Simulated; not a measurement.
## Two runs on ScCuSe2

System: ScCuSe2 (I4₁/amd, 8 atoms in the cell).
Method of run 1: DFT, r2SCAN, plane waves, PAW, no spin polarisation.

The structure was built on a prototype by a generator; it need not be a known phase. The geometry comes from this level: r2SCAN. Text and figures count atoms from 1; the logs count them from 0 in places.

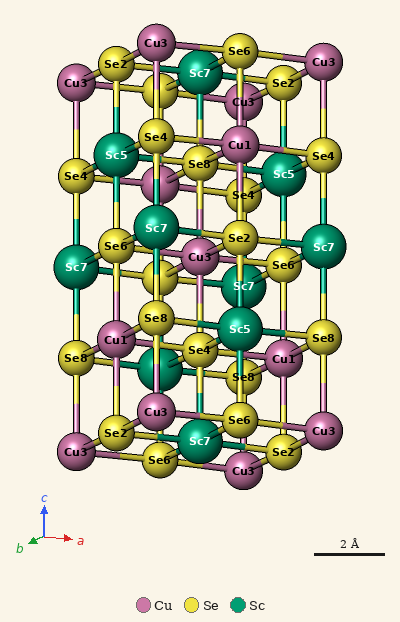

Fig. 1: The input geometry (ball-and-stick view of the cell 2 times as large as that of the calculation, set on its symmetry axes, seen at an oblique angle; atoms are numbered from 1 in the order of the input). An atom can appear more than once, as a periodic image. Near neighbours in the periodic cell (some may lie outside the picture): Cu has 6 Se at 2.68 to 2.78 Å; Se has 3 Cu at 2.68 to 2.78 Å and 3 Sc at 2.68 to 2.71 Å; Sc has 6 Se at 2.68 to 2.71 Å.

The input, run 1:
```yaml
crystal:
  lattice:
    - [-2.6802544108, 2.6802544108, 5.4889684096]
    - [2.6802544108, -2.6802544108, 5.4889684096]
    - [2.6802544108, 2.6802544108, -5.4889684096]
  atoms:
    - { symbol: Cu, position: [0.75, 0.25, 0.5] }
    - { symbol: Se, position: [0.4967276757, -0.0032723243, 0.5] }
    - { symbol: Cu, position: [0.0, 0.0, 0.0] }
    - { symbol: Se, position: [0.7467276757, 0.7467276757, 0.0] }
    - { symbol: Sc, position: [0.25, 0.75, 0.5] }
    - { symbol: Se, position: [0.0032723243, 0.5032723243, 0.5] }
    - { symbol: Sc, position: [0.5, 0.5, 0.0] }
    - { symbol: Se, position: [0.2532723243, 0.2532723243, 0.0] }
kpoints:
  mp_grid: { grid: [6, 6, 6] }
hamiltonian:
  xc: r2scan
scf:
  occupations: { method: fermi_dirac, width: 0.02 }
  n_extra_bands: 6
output:
  forces: true
  stress: true
  eigenvalues: true
```

Launched with:
```bash
dft run input.yaml --threads 2 --pin off --max-ram 3686MiB --backend cpu --events-out ev --progress --plain --runs-dir out
```

Hardware: 2 threads of Arm Neoverse V2, 24 GiB of memory available, shared host.

Output, shortened to warnings, some set-up lines, iterations and results (run 1):
```
Basis set: ecut = 500 eV, 4013 PW (Γ), exchange–correlation on 200×200×200 points (64 copies of the dense FFT grid, shifted against one another)
Symmetry: 16 space group operations
k-points: 30 of 216
Initial density: superposition of atomic densities (neutral atoms: chi_scale 0, normalization atom), corrected by the library's trained network
[...]
SCF iter   1: F=—  HF=-39465.489984 eV  |F-HF|=—  |Δ(HF+E_count)|=         —  Δρ=3.38e-2  dr2=1.74e0  dr2_τ=3.50e-2  ethr=1.77e-3  ⟨swp⟩=5.3  Hψ=6592  notcnv=0
SCF iter   2: F=—  HF=-39465.392237 eV  |F-HF|=—  |Δ(HF+E_count)|=   9.77e-2  Δρ=1.88e-2  dr2=2.96e-1  dr2_τ=1.44e-2  ethr=1.40e-3  ⟨swp⟩=2.2  Hψ=3373  notcnv=0  defer=44
SCF iter   3: F=—  HF=-39465.305645 eV  |F-HF|=—  |Δ(HF+E_count)|=   8.66e-2  Δρ=1.10e-2  dr2=2.18e-1  dr2_τ=7.14e-4  ethr=2.39e-4  ⟨swp⟩=2.4  Hψ=4447  notcnv=0  defer=31
SCF iter   4: F=—  HF=-39465.274764 eV  |F-HF|=—  |Δ(HF+E_count)|=   3.09e-2  Δρ=3.02e-3  dr2=2.13e-2  dr2_τ=4.07e-4  ethr=1.75e-4  ⟨swp⟩=2.3  Hψ=2618  notcnv=0  defer=27
SCF iter   5: F=—  HF=-39465.273930 eV  |F-HF|=—  |Δ(HF+E_count)|=   8.34e-4  Δρ=9.24e-4  dr2=1.47e-3  dr2_τ=7.24e-5  ethr=1.72e-5  ⟨swp⟩=2.4  Hψ=2707  notcnv=0  defer=27
SCF iter   6: F=—  HF=-39465.274548 eV  |F-HF|=—  |Δ(HF+E_count)|=   6.18e-4  Δρ=4.05e-4  dr2=6.28e-4  dr2_τ=4.52e-6  ethr=1.19e-6  ⟨swp⟩=2.9  Hψ=3917  notcnv=0  defer=27
SCF iter   7: F=—  HF=-39465.274506 eV  |F-HF|=—  |Δ(HF+E_count)|=   4.23e-5  Δρ=1.44e-4  dr2=3.63e-5  dr2_τ=1.77e-6  ethr=5.06e-7  ⟨swp⟩=2.0  Hψ=2794  notcnv=0  defer=27
SCF iter   8: F=—  HF=-39465.274557 eV  |F-HF|=—  |Δ(HF+E_count)|=   5.04e-5  Δρ=1.64e-4  dr2=5.66e-5  dr2_τ=6.90e-7  ethr=2.92e-8  ⟨swp⟩=2.0  Hψ=3033  notcnv=0  defer=27
SCF iter   9: F=—  HF=-39465.274551 eV  |F-HF|=—  |Δ(HF+E_count)|=   5.44e-6  Δρ=3.33e-5  dr2=3.39e-6  dr2_τ=2.23e-8  ethr=2.92e-8  ⟨swp⟩=2.0  Hψ=2515  notcnv=0  defer=27
SCF iter  10: F=—  HF=-39465.274551 eV  |F-HF|=—  |Δ(HF+E_count)|=   1.60e-7  Δρ=1.03e-5  dr2=3.34e-7  dr2_τ=1.77e-9  ethr=2.73e-9  ⟨swp⟩=2.0  Hψ=2379  notcnv=0  defer=27
SCF iter  11: F=-39465.274551 eV  HF=-39465.274551 eV  |F-HF|=2.43e-8  |Δ(HF+E_count)|=   2.89e-8  Δρ=3.95e-6  dr2=3.09e-8  dr2_τ=1.79e-10  ethr=8.06e-11  ⟨swp⟩=6.9  Hψ=6860  …
SCF 1 converged in 11 iterations: F = -39465.274551 eV  dr2 = 3.09e-8
SCF converged after 11 iterations
Free energy (F): -39465.274551 eV
Harris-Foulkes:  -39465.274551 eV  (|F-HF|=2.43e-8)
Internal energy: -39465.272853 eV  (E = F + TS)
E sigma→0 (E₀):  -39465.273702 eV
Entropy (-TS):   -0.001698 eV (-0.212 meV/atom)
Fermi energy:    11.649663 eV
--- Per-component energies (eV) ---
  E_band       = -2686.179928
  E_kinetic    = 1603.959582
  E_local      = -20720.909804  (includes V_loc(G=0)·N_el)
  E_nonlocal   = -1397.029964
  E_hartree    = 9589.444296
  E_xc         = -762.275547
  E_vxc        = -954.205762  (∫ρ·V_xc dr)
  E_paw        = -13013.621858  (= ΣΔE_a)
  E_vpaw       = -452.324377  (= ΣTr[D̂ρ^β])
  E_aug_tail   = -0.000542  (compensation charges beyond the density's cutoff)
  E_vtau       = 55.459782  (kinetic-family band-sum trace: ∫τ·v_τ [+ j·A + Jᵃ·Aᵃ] dr)
  E_ewald      = -14756.700735
  E_core_change = -8.138281  (= ΣΔE_core)
  E_smearing   = -0.001698  (= −TS)
  E_closure    = 0.000000  (closes the sum)
  Σ components = -39465.274551   (vs F -39465.274551, Δ=0.00e0)
--- Forces (eV/Å), atoms counted from 1 ---
  atom   1  Cu     0.00000000    -0.00000000     0.00000000
  atom   2  Se     0.00000000     0.00000000    -0.00080218
  atom   3  Cu     0.00000000    -0.00000000     0.00000000
  atom   4  Se     0.00000000    -0.00000000    -0.00080218
  atom   5  Sc     0.00000000     0.00000000     0.00000000
  atom   6  Se     0.00000000     0.00000000     0.00080218
  atom   7  Sc     0.00000000     0.00000000     0.00000000
  atom   8  Se     0.00000000     0.00000000     0.00080218
  max |Σ_I F_I| component: 2.82e-18 eV/Å
--- Stress (GPa, compression-positive) ---
        0.003069      -0.000000      -0.000000
       -0.000000       0.003069       0.000000
        0.000000       0.000000      -0.033907
  P = ⅓ Tr σ = -0.0093 GPa (-0.093 kbar)
```

The input of run 2 differs as follows (lines with − go, lines with + come):
```diff
-    - [-2.6802544108, 2.6802544108, 5.4889684096]
-    - [2.6802544108, -2.6802544108, 5.4889684096]
-    - [2.6802544108, 2.6802544108, -5.4889684096]
+    - [-2.6531792828, 2.6531792828, 5.4335204933]
+    - [2.6531792828, -2.6531792828, 5.4335204933]
+    - [2.6531792828, 2.6531792828, -5.4335204933]
```

Predict how the results change.

With the same functional and potentials, run 2 lies 4.8 meV per atom higher. The pressure goes from −0.01 to 2.70 GPa. The largest force goes from 0.001 to 0.096 eV/Å. The volume per atom goes from 19.72 to 19.12 Å³. The cell is scaled evenly with the atoms at fixed fractional positions, so −ΔP/Δ ln V estimates the bulk modulus midway between the two volumes: about 89 GPa. The number of SCF iterations is the same. The plane waves at Γ go from 4013 to 3859.

Output, shortened to warnings, some set-up lines, iterations and results (run 2):
```
Basis set: ecut = 500 eV, 3859 PW (Γ), exchange–correlation on 200×200×200 points (64 copies of the dense FFT grid, shifted against one another)
Symmetry: 16 space group operations
k-points: 30 of 216
Initial density: superposition of atomic densities (neutral atoms: chi_scale 0, normalization atom), corrected by the library's trained network
[...]
SCF iter   1: F=—  HF=-39465.436727 eV  |F-HF|=—  |Δ(HF+E_count)|=         —  Δρ=3.46e-2  dr2=1.74e0  dr2_τ=3.71e-2  ethr=1.77e-3  ⟨swp⟩=5.4  Hψ=6602  notcnv=0
SCF iter   2: F=—  HF=-39465.357346 eV  |F-HF|=—  |Δ(HF+E_count)|=   7.94e-2  Δρ=1.98e-2  dr2=3.18e-1  dr2_τ=1.45e-2  ethr=1.40e-3  ⟨swp⟩=2.1  Hψ=4399  notcnv=0  defer=42
SCF iter   3: F=—  HF=-39465.268972 eV  |F-HF|=—  |Δ(HF+E_count)|=   8.84e-2  Δρ=1.15e-2  dr2=2.31e-1  dr2_τ=6.73e-4  ethr=2.56e-4  ⟨swp⟩=2.3  Hψ=4434  notcnv=0  defer=29
SCF iter   4: F=—  HF=-39465.235691 eV  |F-HF|=—  |Δ(HF+E_count)|=   3.33e-2  Δρ=2.86e-3  dr2=1.86e-2  dr2_τ=4.17e-4  ethr=1.86e-4  ⟨swp⟩=2.2  Hψ=2628  notcnv=0  defer=27
SCF iter   5: F=—  HF=-39465.235321 eV  |F-HF|=—  |Δ(HF+E_count)|=   3.70e-4  Δρ=9.41e-4  dr2=1.49e-3  dr2_τ=7.12e-5  ethr=1.50e-5  ⟨swp⟩=2.3  Hψ=2631  notcnv=0  defer=27
SCF iter   6: F=—  HF=-39465.235971 eV  |F-HF|=—  |Δ(HF+E_count)|=   6.50e-4  Δρ=4.37e-4  dr2=6.78e-4  dr2_τ=4.82e-6  ethr=1.20e-6  ⟨swp⟩=3.0  Hψ=4026  notcnv=0  defer=27
SCF iter   7: F=—  HF=-39465.235939 eV  |F-HF|=—  |Δ(HF+E_count)|=   3.27e-5  Δρ=2.27e-4  dr2=9.60e-5  dr2_τ=3.24e-6  ethr=5.47e-7  ⟨swp⟩=2.0  Hψ=2799  notcnv=0  defer=27
SCF iter   8: F=—  HF=-39465.235891 eV  |F-HF|=—  |Δ(HF+E_count)|=   4.75e-5  Δρ=1.36e-4  dr2=3.42e-5  dr2_τ=5.37e-7  ethr=7.74e-8  ⟨swp⟩=2.0  Hψ=2687  notcnv=0  defer=27
SCF iter   9: F=—  HF=-39465.235890 eV  |F-HF|=—  |Δ(HF+E_count)|=   1.12e-6  Δρ=7.74e-5  dr2=1.20e-5  dr2_τ=5.78e-8  ethr=2.76e-8  ⟨swp⟩=1.0  Hψ=2030  notcnv=0  defer=27
SCF iter  10: F=—  HF=-39465.235889 eV  |F-HF|=—  |Δ(HF+E_count)|=   7.38e-7  Δρ=1.60e-5  dr2=5.23e-7  dr2_τ=3.98e-9  ethr=9.70e-9  ⟨swp⟩=2.0  Hψ=2458  notcnv=0  defer=27
SCF iter  11: F=-39465.235889 eV  HF=-39465.235889 eV  |F-HF|=1.47e-8  |Δ(HF+E_count)|=   2.84e-8  Δρ=3.59e-6  dr2=1.89e-8  dr2_τ=1.68e-10  ethr=8.06e-11  ⟨swp⟩=7.3  Hψ=8065  …
SCF 1 converged in 11 iterations: F = -39465.235889 eV  dr2 = 1.89e-8
SCF converged after 11 iterations
Free energy (F): -39465.235889 eV
Harris-Foulkes:  -39465.235889 eV  (|F-HF|=1.47e-8)
Internal energy: -39465.233543 eV  (E = F + TS)
E sigma→0 (E₀):  -39465.234716 eV
Entropy (-TS):   -0.002347 eV (-0.293 meV/atom)
Fermi energy:    12.147504 eV
--- Per-component energies (eV) ---
  E_band       = -2632.748673
  E_kinetic    = 1607.986097
  E_local      = -20474.899072  (includes V_loc(G=0)·N_el)
  E_nonlocal   = -1398.020441
  E_hartree    = 9491.711788
  E_xc         = -764.169996
  E_vxc        = -956.868486  (∫ρ·V_xc dr)
  E_paw        = -13012.413397  (= ΣΔE_a)
  E_vpaw       = -449.898650  (= ΣTr[D̂ρ^β])
  E_aug_tail   = -0.000526  (compensation charges beyond the density's cutoff)
  E_vtau       = 55.520958  (kinetic-family band-sum trace: ∫τ·v_τ [+ j·A + Jᵃ·Aᵃ] dr)
  E_ewald      = -14907.289715
  E_core_change = -8.138281  (= ΣΔE_core)
  E_smearing   = -0.002347  (= −TS)
  E_closure    = 0.000000  (closes the sum)
  Σ components = -39465.235889   (vs F -39465.235889, Δ=0.00e0)
--- Forces (eV/Å), atoms counted from 1 ---
  atom   1  Cu    -0.00000000     0.00000000     0.00000000
  atom   2  Se     0.00000000    -0.00000000     0.09609912
  atom   3  Cu    -0.00000000    -0.00000000     0.00000000
  atom   4  Se    -0.00000000     0.00000000     0.09609912
  atom   5  Sc    -0.00000000    -0.00000000     0.00000000
  atom   6  Se     0.00000000     0.00000000    -0.09609912
  atom   7  Sc     0.00000000    -0.00000000     0.00000000
  atom   8  Se     0.00000000    -0.00000000    -0.09609912
  max |Σ_I F_I| component: 1.30e-18 eV/Å
--- Stress (GPa, compression-positive) ---
        2.778295       0.000000       0.000000
        0.000000       2.778295       0.000000
        0.000000       0.000000       2.537179
  P = ⅓ Tr σ = 2.6979 GPa (26.979 kbar)
```

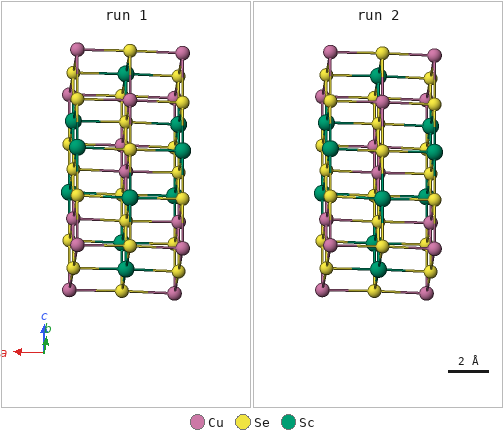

Fig. 2: The two input geometries at one scale (ball-and-stick view of the cell 2 times as large as that of the calculation, set on its symmetry axes, seen at an oblique angle). No atom moves by more than 0.005 Å relative to the cell. The volume changes by −3.0 %, with a = b 5.361 → 5.306 Å (−1.0 %), c 10.978 → 10.867 Å (−1.0 %). Among the contacts that change: Cu–Se 2.780 → 2.752 Å, Sc–Se 2.709 → 2.681 Å, Sc–Se 2.680 → 2.653 Å, Cu–Se 2.680 → 2.653 Å.

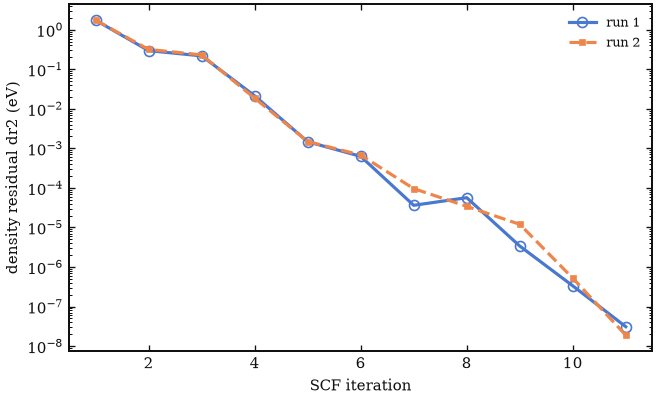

Fig. 3: Convergence of the two runs: density residual dr2 against the SCF iteration. Run 1 takes 11 iterations in all, and run 2 takes 11.

The two runs side by side:

```tsv
quantity	run 1	run 2
outcome	converged	converged
free energy per atom (eV)	−4933.1593	−4933.1545
gap on the mesh (eV)	0.00	0.00
pressure (GPa)	−0.01	2.70
volume per atom (Å³)	19.72	19.12
largest force (eV/Å)	0.001	0.096
SCF iterations	11	11
irreducible k-points	30	30
plane waves at Γ	4013	3859
wall time (shared host)	29 s	32 s
```
